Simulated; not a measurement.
A series of calculations on C2H8Sn

### Relaxation

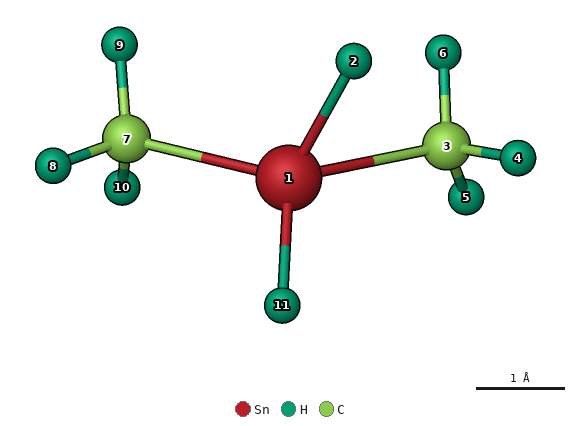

Starting structure of C2H8Sn. Style: ball-and-stick. Shown from a free direction.

The run was meant to prepare an end point of a later path (reaction) calculation, from a guessed geometry; whether the relaxed structure still is that end point isn't judged here.

All numbers below come from RKS PBE0-D4/def2-SVP.

The input:
```yaml
crystal:
  periodic: [false, false, false]
  atoms:
    - { symbol: Sn, position_ang: [0.0901, -0.040633, 0.092327] }
    - { symbol: H, position_ang: [0.364426, -0.129691, 1.787696] }
    - { symbol: C, position_ang: [2.212642, 0.061453, 0.323975] }
    - { symbol: H, position_ang: [2.500378, -0.880231, 0.812665] }
    - { symbol: H, position_ang: [2.855875, 0.219509, -0.556193] }
    - { symbol: H, position_ang: [2.383563, 0.877919, 1.037681] }
    - { symbol: C, position_ang: [-0.91609, 1.733311, -0.566407] }
    - { symbol: H, position_ang: [-1.982232, 1.518003, -0.716763] }
    - { symbol: H, position_ang: [-0.810753, 2.537412, 0.172307] }
    - { symbol: H, position_ang: [-0.479158, 2.061817, -1.519676] }
    - { symbol: H, position_ang: [-0.53775, -1.453368, -0.641512] }
basis:
  gaussian: { orbitals: def2-SVP }
hamiltonian:
  xc: pbe0
  dispersion: d4
relax:
  f_tol: 0.03
  max_steps: 50
output:
  orbitals: {}
```

Launched with:
```bash
dft run input.yaml --threads 2 --pin off --max-ram 3072MiB --backend cpu --events-out ev --progress --plain --runs-dir out
```

Question: What does the optimiser find from here?

Answer: After 6 geometry steps the energy has fallen by 0.639 eV. Largest force component: 1.3 eV/Å at the start, 0.0049 eV/Å at the end. H2 moves most after the best rigid fit: 0.85 Å. By element the largest moves are H 0.85 Å, Sn 0.21 Å, C 0.12 Å. Some distances before and after: Sn1–C3 2.138 → 2.153 Å, Sn1–H11 1.711 → 1.721 Å. Bond angles that change, for instance: H2–Sn1–C3 74.8° → 109.7°, Sn1–C3–H5 120.0° → 109.9°, C3–Sn1–C7 117.4° → 109.8°.

Final geometry:

```xyz
11

Sn    0.0972   -0.0765    0.3018
H    -0.4579   -0.3142    1.9126
C     2.2406    0.1262    0.2948
H     2.7144   -0.7823    0.6925
H     2.5977    0.2905   -0.7320
H     2.5414    0.9825    0.9152
C    -0.8064    1.6961   -0.5208
H    -1.8945    1.5675   -0.6088
H    -0.6041    2.5594    0.1293
H    -0.3929    1.9003   -1.5189
H    -0.3544   -1.4442   -0.6394
```

The end point in the same view:

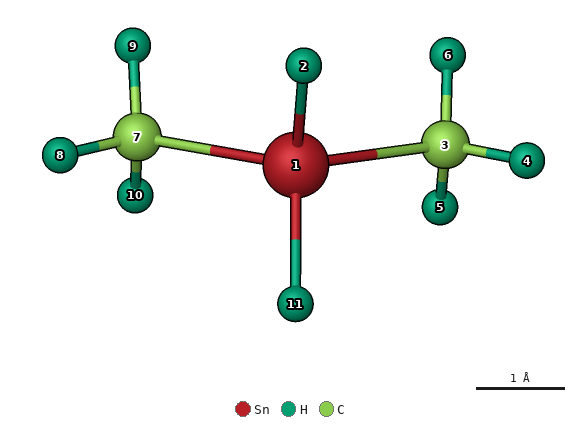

### Relaxation

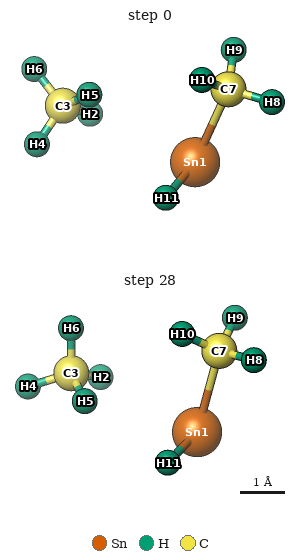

The structure of C2H8Sn before (top) and after (bottom) a relaxation, at one scale.

The picture is a ball-and-stick view, seen at a tilt.

The run was meant to prepare an end point of a later path (reaction) calculation, from a guessed geometry; whether the relaxed structure still is that end point isn't judged here.

Theory: RKS PBE0-D4/def2-SVP.

The input:
```yaml
crystal:
  periodic: [false, false, false]
  atoms:
    - { symbol: Sn, position_ang: [-0.969634, -0.213482, 0.357613] }
    - { symbol: H, position_ang: [1.618099, -0.025211, 1.741645] }
    - { symbol: C, position_ang: [2.32968, -0.000328, 0.897621] }
    - { symbol: H, position_ang: [2.620343, -1.025755, 0.633559] }
    - { symbol: H, position_ang: [1.883401, 0.496008, 0.022229] }
    - { symbol: H, position_ang: [3.216239, 0.571329, 1.203552] }
    - { symbol: C, position_ang: [-1.081991, 1.70843, -0.733019] }
    - { symbol: H, position_ang: [-2.111187, 1.778646, -1.141088] }
    - { symbol: H, position_ang: [-0.938853, 2.571039, -0.059513] }
    - { symbol: H, position_ang: [-0.378215, 1.767497, -1.581885] }
    - { symbol: H, position_ang: [-0.506881, -1.122671, -1.114613] }
basis:
  gaussian: { orbitals: def2-SVP }
hamiltonian:
  xc: pbe0
  dispersion: d4
relax:
  f_tol: 0.03
  max_steps: 50
```

Run as
```bash
dft run input.yaml --threads 2 --pin off --max-ram 3072MiB --backend cpu --events-out ev --progress --plain --runs-dir out
```

Summarise the run.

The atom that moves furthest after the best rigid fit is H6 (1.12 Å). By element the largest moves are H 1.12 Å, C 0.30 Å, Sn 0.12 Å. Some distances before and after: Sn1–C3 3.350 → 3.223 Å, Sn1–C7 2.213 → 2.207 Å, C7–H8 1.109 → 1.104 Å. Over 23 accepted moves (28 points after the start) the energy falls by 0.83 kcal/mol. The largest force component goes from 0.13 to 0.021 eV/Å. The line search rejected the trial steps at points 2, 12, 13, 20, 27 of the run, counted from 0. The forces were under the threshold at step 14 (counted from 0), but the run went on from there.

Limits of the set-up: the start holds two separate molecules, 2.9 Å apart at their closest, whose relative position is a soft coordinate.

### Path

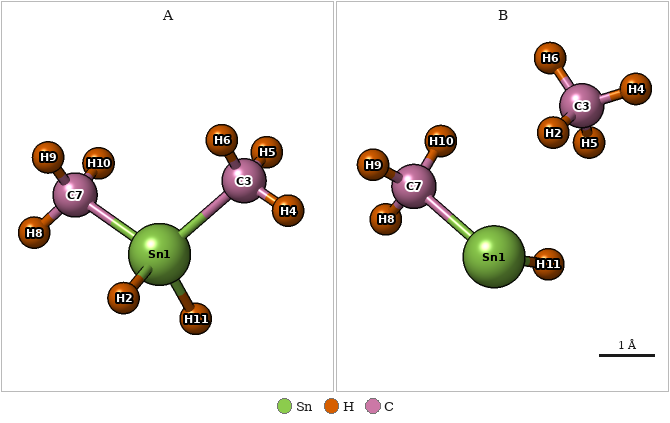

The two relaxed end points of a path for C₂H₈Sn. The picture is a ball-and-stick view, seen at a tilt.

Theory: RKS PBE0-D4/def2-SVP.

Settings: 7 movable images; climbing image; force threshold 0.03 eV/Å; iteration limit 60.

Start:
```xyz
11

Sn    0.0969   -0.0749    0.3052
H    -0.4538   -0.3064    1.9184
C     2.2406    0.1243    0.2912
H     2.7140   -0.7837    0.6906
H     2.5950    0.2846   -0.7371
H     2.5446    0.9821    0.9080
C    -0.8062    1.6966   -0.5206
H    -1.8947    1.5695   -0.6049
H    -0.6006    2.5616    0.1261
H    -0.3952    1.8968   -1.5205
H    -0.3597   -1.4449   -0.6302
```

End:
```xyz
11

Sn   -0.9995   -0.4073    0.3181
H     1.4396    0.0740    1.5357
C     2.1635    0.0733    0.7040
H     3.0273   -0.5333    1.0063
H     1.7359   -0.3621   -0.2134
H     2.4727    1.1071    0.5004
C    -0.9255    1.6499   -0.4769
H    -1.7122    1.7486   -1.2449
H    -1.1033    2.4017    0.3054
H     0.0379    1.8521   -0.9698
H    -0.4554   -1.0985   -1.2389
```

Q: Predict the minimum-energy path and its barrier.

A: The energy climbs by 2.37 eV to image 3 and then falls by 2.00 eV, so the end point sits at +0.38 eV. Breaking: Sn1–C3 (2.15 → 2.48 at the top → 3.22 Å), Sn1–H2 (1.72 → 1.72 at the top → 2.77 Å). Forming: H2–C3 (3.18 → 1.77 at the top → 1.10 Å). The band converged in 19 iterations. The largest component of the band force went from 6.5 to 0.019 eV/Å. The climbing image converged on the top of the path. Its vibrational analysis gives one imaginary mode (1148i cm⁻¹), as a transition state must have.

Energies of the converged images:

```
image  path (Å)  E (eV)
    0      0.00   0.000
    1      0.65   0.124
    2      1.31   1.037
    3      1.96   2.374
    4      2.59   0.830
    5      3.22   0.406
    6      3.85   0.388
    7      4.49   0.381
    8      5.12   0.377
```

The geometry at the top of the path:

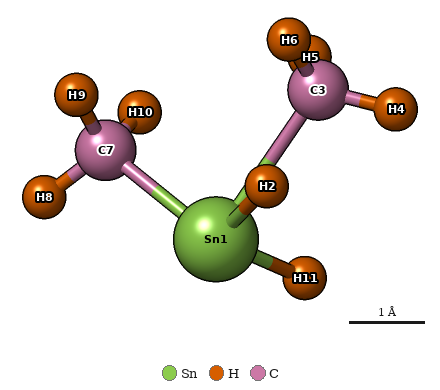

Wall time of the runs: PBE0-D4/def2-SVP relaxation (2 runs, 11 atoms), 18 to 65 s each; PBE0-D4/def2-SVP vibrational analysis, 1.7 min; PBE0-D4/def2-SVP path search (11 atoms), 4.8 min. They ran on 2 threads of Arm Neoverse V2. This isn't a like-for-like benchmark. The hosts were shared with other jobs. The program was a development build.
